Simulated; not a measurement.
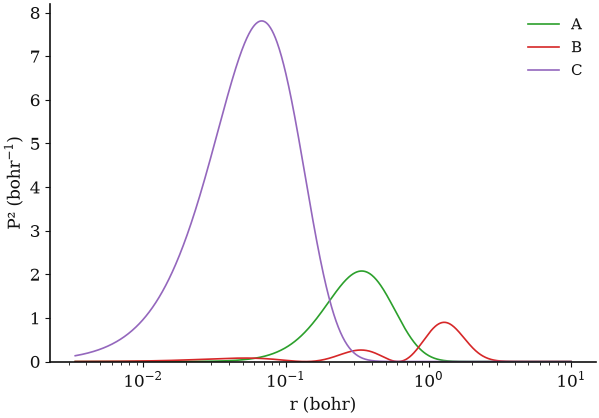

System: P³⁺ (Z = 15, 12 electrons), configuration [He] 2p6 3s2 4s2. Theory: Dirac Kohn-Sham, BLYP, spin-unpolarised, spherical densities, point nucleus (computed with the in-house radial solver).

```
Z 15
configuration [He] 2p6 3s2 4s2
relativity Dirac
functional b88,lyp
spin unpolarised
j_filling average
nucleus point
c 137.035999084
```

Launched within a batch that task.json describes:
```bash
python run_ks.py task.json out
```

The plot shows the radial probability densities P² (large components) of 3s, 2p1/2 and 1s.

Q: Which curve belongs to which orbital?

Answer: A is 2p1/2; B is 3s; C is 1s. 1s: outer maximum at 0.0676 bohr, ⟨r⟩ = 0.103 bohr, 0 nodes, eigenvalue −2205 eV; 2p1/2: outer maximum at 0.339 bohr, ⟨r⟩ = 0.451 bohr, 0 nodes, eigenvalue −223.3 eV; 3s: outer maximum at 1.28 bohr, ⟨r⟩ = 1.43 bohr, 2 nodes, eigenvalue −64.8 eV.

The run behind this took 0.04 s of wall time on one thread (processor not recorded).
